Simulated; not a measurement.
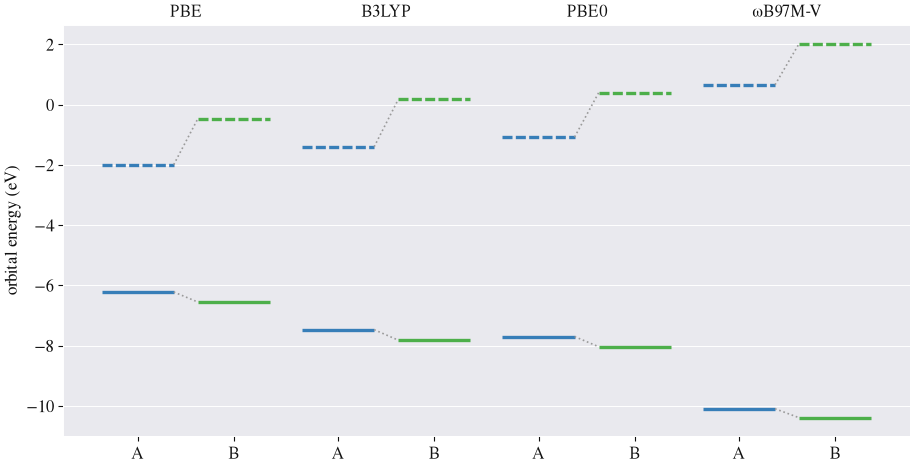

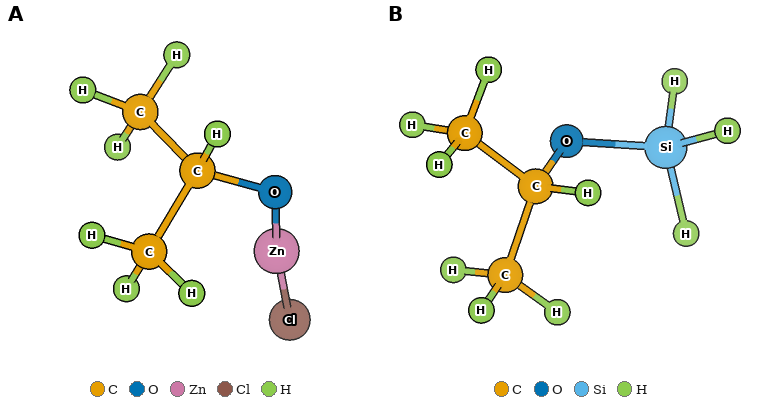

One change: A, C₃H₇ClOZn (SMILES CC(C)[O][Zn][Cl]), becomes B, C₃H₁₀OSi (SMILES CC(C)O[SiH3]). ZnCl (bound through Zn) on O is replaced by SiH₃. HOMO (solid) and LUMO (dashed) computed in def2-TZVPP at PBE0-D4/def2-TZVP geometries, both minima by their frequencies, gas phase. Empty levels above zero depend strongly on the basis.

> What does the change do to HOMO and LUMO?

PBE: the HOMO falls by 0.33 eV, the LUMO rises by 1.52 eV, and the separation goes from 4.23 to 6.08 eV. B3LYP: the HOMO falls by 0.35 eV, the LUMO rises by 1.57 eV, and the separation goes from 6.07 to 7.99 eV. PBE0: the HOMO falls by 0.34 eV, the LUMO rises by 1.47 eV, and the separation goes from 6.63 to 8.43 eV. ωB97M-V: the HOMO falls by 0.30 eV, the LUMO rises by 1.37 eV, and the separation goes from 10.75 to 12.42 eV.

> Do the functionals agree on the effect?

They agree on the direction for both levels; the HOMO shift lies between −0.35 and −0.30 eV and the LUMO shift between 1.37 and 1.57 eV, while the separations themselves differ by up to 6.5 eV between functionals.

Caveats: one conformer of each flexible molecule.
